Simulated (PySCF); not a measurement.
```xyz
17

C     2.8580   -0.6028    1.2773
C     1.9144   -0.3077    0.6141
C     0.4746   -0.2310    0.3219
N    -0.1895   -0.8324    1.1243
C    -1.6474   -0.6000    1.3587
C    -2.3115   -0.2051    0.0391
C    -1.5343    1.0953   -0.5556
C    -0.1192    0.4798   -0.8664
H     3.8064   -0.9211    1.6254
H    -1.6808    0.0013    2.2893
H    -2.1078   -1.6274    1.6243
H    -2.0601   -0.9483   -0.6334
H    -3.3191    0.1535    0.1258
H    -2.1646    1.4966   -1.3335
H    -1.2905    1.7520    0.2897
H    -0.2495   -0.3093   -1.6900
H     0.5508    1.1892   -1.3377
```

Geometry: GFN2-xTB, MD frame at 250 fs, 600 K.

Method: PBE0/pcSseg-1, SCF density, gas phase, non-relativistic (PySCF).

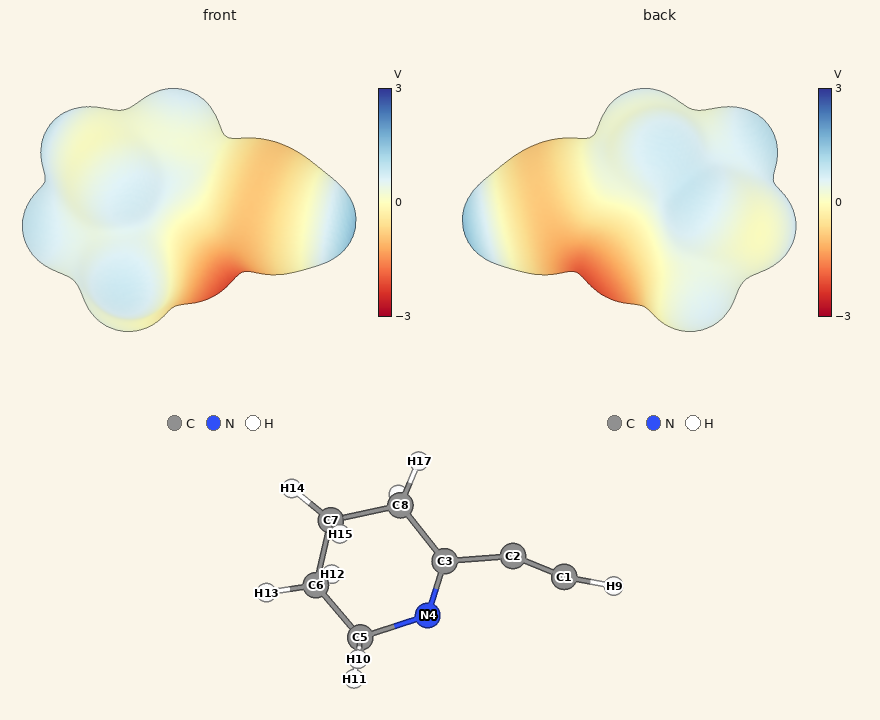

C$_{7}$H$_{9}$N. The molecular electrostatic potential painted on the density surface at 0.002 e/bohr³, seen from the front and from behind; red is negative and blue positive. The bare structure is drawn below in the same view.

Question: Where is the surface potential most negative and most positive?

Answer: The most negative region (about −2.0 V) lies over N4, the most positive (about +1.4 V) over H9. N4 is a likely acceptor of a hydrogen bond.

Cost: the PBE0/pcSseg-1 NMR shielding run behind this (17 atoms in its input) took 30 s (wall time) on one thread of Arm Neoverse V2, with a peak memory of 0.83 GiB. The host was shared with other jobs, which can slow a run.
